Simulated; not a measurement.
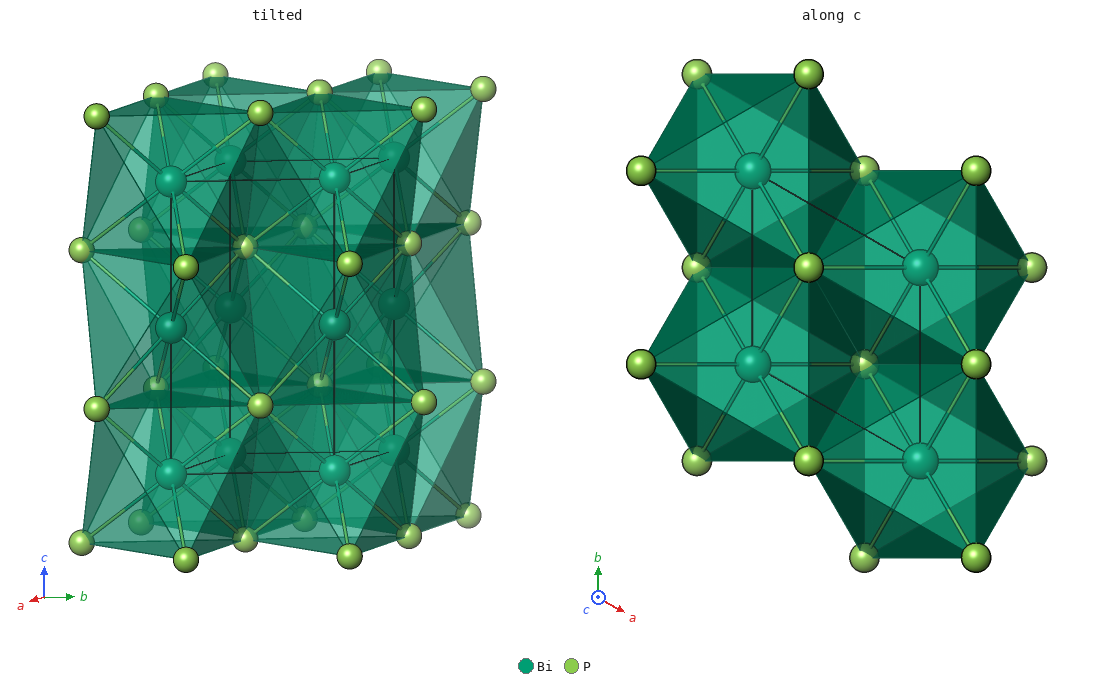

Structure drawing (polyhedral), viewed slightly off an axis and along the c axis. The parallelepiped is the conventional unit cell. Some atoms of the next cells are drawn as well.

BiP, nickel arsenide (NiAs) type, space group P6_3/mmc (No. 194), a = 4.050 Å, b = 4.050 Å, c = 7.216 Å, α = 90.00°, β = 90.00°, γ = 120.00°. Provenance: a structure type filled with these elements by a generator (whether the compound takes this form wasn't checked). Earlier steps of the study, as a rule a relaxation of our own, may have changed the cell and positions, so they can lie some per cent off the listed ones. A calculation with the program used it as input.

This one geometry was computed with an electronic-structure code (DFT, plane waves, PAW) at four levels of theory: PBE with spin-orbit coupling, r2SCAN, LDA and PBEsol.

### Which level gives the highest pressure at this volume, and what does that say about its equilibrium volume?

Highest: PBE with spin-orbit coupling (0.6 GPa), which points to the largest equilibrium volume. Lowest, with the smallest volume: LDA (-4.2 GPa). Levels within 0.5 GPa of each other can't be told apart.

### How does the band gap change with the level of theory?

All levels give a metal, though semilocal functionals underestimate gaps and can close a small one.

### Collect the results in a table.

| level | cutoff (eV) | k-mesh of the run's cell | gap (eV) | pressure (GPa) |
| --- | --- | --- | --- | --- |
| PBE with spin-orbit coupling | 420 | 10×10×6 | metal | 0.6 |
| r2SCAN | 500 | 10×10×6 | metal | -1.0 |
| LDA | 420 | 10×10×6 | metal | -4.2 |
| PBEsol | 420 | 10×10×6 | metal | -2.9 |

Gaps are taken on the k-mesh, the band path or extra points of each run.

Wall time of the runs with 4 atoms in the input: PBEsol single point, 4.5 s; LDA single point, 4.5 s; r2SCAN single point, 13 s; PBE single point with spin-orbit coupling, 39 s. They ran on 2 threads of Arm Neoverse V1. Launch command: `dft run input.yaml --threads 2 --pin off --max-ram 2662MiB --backend cpu --events-out ev --progress --plain --runs-dir out`. The times give a sense of scale, and aren't a controlled comparison. The hosts were shared, so the times are rough. The program was a development build.
